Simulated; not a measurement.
# Ligand exchange: GaH2(SH) + C4H10S → GaH(SH)2 + C4H10

Species: GaH2(SH), singlet; C4H10S (1-butanethiol) `CCCCS`, singlet; GaH(SH)2, singlet; C4H10 (butane) `CCCC`, singlet. The partners trade H for SH: Ga–H and C–SH bonds give way to Ga–SH and C–H.

Shapes, held fixed at every level: PBE0-D4/def2-TZVP. Flexible molecules stand in one conformer, not always the lowest. Programs: an electronic-structure code. The zero-point and thermal change to 298 K, harmonic and unscaled (PBE0-D4/def2-TZVP), is +8.4 kJ/mol.

```json
{"level": "HF/def2-TZVPP", "kind": "Hartree–Fock", "ΔH(298 K) (kJ/mol)": "-139.2", "less CCSD(T)/def2-TZVPP": "-3.6"}
{"level": "PBE-D4/def2-TZVPP", "kind": "GGA", "ΔH(298 K) (kJ/mol)": "-133.0", "less CCSD(T)/def2-TZVPP": "+2.6"}
{"level": "r2SCAN-D4/def2-TZVPP", "kind": "meta-GGA", "ΔH(298 K) (kJ/mol)": "-138.2", "less CCSD(T)/def2-TZVPP": "-2.6"}
{"level": "B3LYP-D4/def2-TZVPP", "kind": "global hybrid", "ΔH(298 K) (kJ/mol)": "-135.5", "less CCSD(T)/def2-TZVPP": "+0.1"}
{"level": "MP2/def2-SVP", "kind": "perturbation theory", "ΔH(298 K) (kJ/mol)": "-139.9", "less CCSD(T)/def2-TZVPP": "-4.3"}
{"level": "CCSD(T)/def2-SVP", "kind": "coupled cluster or CI", "ΔH(298 K) (kJ/mol)": "-136.7", "less CCSD(T)/def2-TZVPP": "-1.1"}
{"level": "CCSD/def2-TZVPP", "kind": "coupled cluster or CI", "ΔH(298 K) (kJ/mol)": "-136.0", "less CCSD(T)/def2-TZVPP": "-0.4"}
{"level": "CCSD(T)/def2-TZVPP", "kind": "coupled cluster or CI", "ΔH(298 K) (kJ/mol)": "-135.6", "less CCSD(T)/def2-TZVPP": "0.0"}
```

The highest level, CCSD(T)/def2-TZVPP, gives ΔH(298 K) = -135.6 kJ/mol; the levels span -139.9 to -133.0. The column of differences is taken from that level and isn't an error. No measured value is set beside it here. Relativity is left out for Ga unless named. Correlated rows may include outer-core shells of Ga, which these sets cover unevenly.

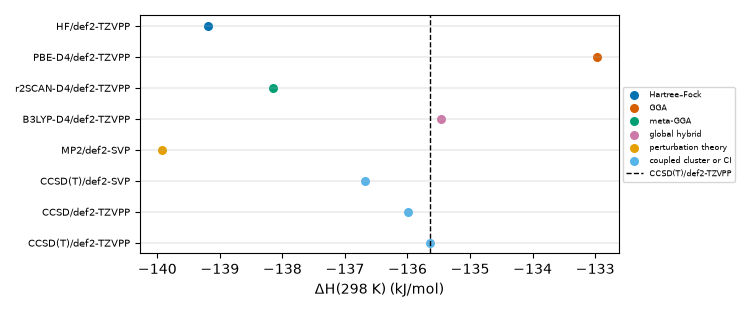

The values of the table, level by level.

Run times: 24 timed runs behind this (inputs of 5 to 15 atoms) needed 0.85 s to 18 min of wall time each (median 5.5 s), on 2 to 4 threads of Arm Neoverse V1 (where recorded), plus one NVIDIA H100 GPU for 2 of the runs. Among them: PBE-D4/def2-TZVPP single point (4 runs), 1.3 to 3.8 s each on 2 to 4 threads; PBE0-D4/def2-TZVP vibrational analysis (4 runs), 30 s to 4.7 min each on 2 to 4 threads. Launch command of the longest: `dft run in.yaml --threads 4 --pin off --events-out ev --progress --plain --max-ram 10444MiB`. This isn't a like-for-like benchmark. Some hosts and some GPUs were shared with other jobs. The program was a development build.
